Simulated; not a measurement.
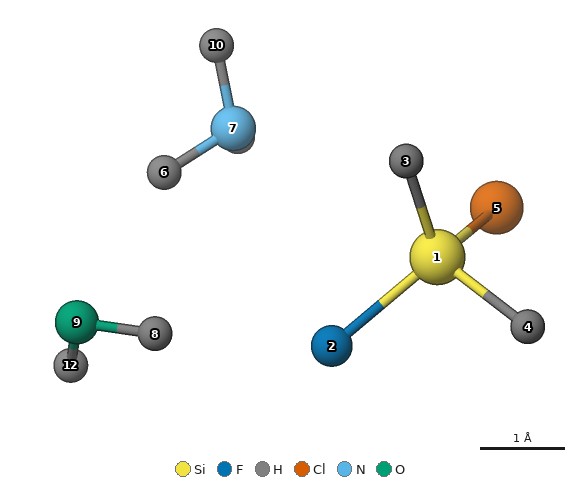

This is the input geometry for a relaxation of SiNH₇OClF. The picture is a ball-and-stick view, seen at a tilt.

The run was meant to prepare an end point of a later path (reaction) calculation, from a guessed geometry; whether the relaxed structure still is that end point isn't judged here.

Level of theory: RKS PBE-D4/def2-SVP.

The input:
```yaml
crystal:
  periodic: [false, false, false]
  atoms:
    - { symbol: Si, position_ang: [-0.295219, -0.228974, -1.945056] }
    - { symbol: F, position_ang: [-0.875665, -1.071439, -0.630749] }
    - { symbol: H, position_ang: [1.186931, -0.069692, -1.885613] }
    - { symbol: H, position_ang: [-0.719213, -1.058904, -3.119399] }
    - { symbol: Cl, position_ang: [-1.291819, 1.582204, -2.127232] }
    - { symbol: H, position_ang: [0.608605, 0.517586, 1.387679] }
    - { symbol: "N", position_ang: [0.58604, 1.236924, 0.655014] }
    - { symbol: H, position_ang: [0.041467, -1.651237, 1.257283] }
    - { symbol: O, position_ang: [0.194909, -1.551699, 2.215489] }
    - { symbol: H, position_ang: [1.455136, 1.784243, 0.749846] }
    - { symbol: H, position_ang: [-0.184509, 1.876951, 0.899539] }
    - { symbol: H, position_ang: [-0.706664, -1.365861, 2.543199] }
basis:
  gaussian: { orbitals: def2-SVP }
hamiltonian:
  xc: pbe
  dispersion: d4
relax:
  f_tol: 0.03
  max_steps: 50
```

Command:
```bash
dft run input.yaml --threads 2 --pin off --max-ram 3072MiB --backend cpu --events-out ev --progress --plain --runs-dir out
```

Q: Predict the outcome.

A: H10 moves most after the best rigid fit: 0.62 Å. Largest moves by element: H 0.62 Å, Si 0.53 Å, N 0.49 Å, Cl 0.45 Å, O 0.32 Å, F 0.21 Å. Among the contacts that change: Si1–N7 3.112 → 2.132 Å, Si1–Cl5 2.075 → 2.140 Å, Si1–F2 1.666 → 1.697 Å, H6–N7 1.027 → 1.051 Å. Bond angles that change, for instance: F2–Si1–Cl5 110.1° → 121.6°, H4–Si1–Cl5 106.2° → 95.2°, F2–Si1–H4 103.9° → 93.6°. After 13 accepted moves (14 points after the start) the energy has fallen by 6.86 kcal/mol. The largest force component goes from 0.61 to 0.029 eV/Å. The line search rejected the trial step at point 4 of the run, counted from 0. The run took 28 s on 2 threads of Intel(R) Xeon(R) Platinum 8488C (Sapphire Rapids), with other jobs on the host, peak memory 0.21 GiB.

The structure at the end:

```xyz
12

Si   -0.1255   -0.0152   -1.4895
F    -0.9105   -1.0777   -0.4250
H     1.3726   -0.1468   -1.6136
H    -0.6230   -0.7323   -2.7242
Cl   -0.9719    1.8793   -2.0113
H     0.5023    0.2508    1.1141
N     0.3263    0.9547    0.3543
H    -0.2036   -1.5826    1.1964
O     0.3169   -1.3445    1.9990
H     1.1400    1.5764    0.2551
H    -0.4647    1.5468    0.6436
H    -0.3588   -1.3087    2.7011
```

After the run, drawn alike:

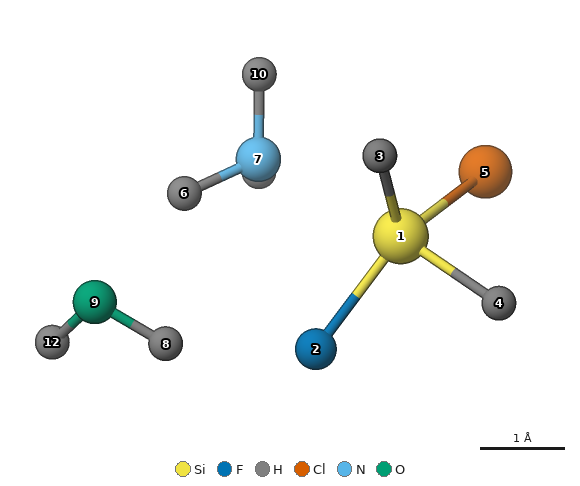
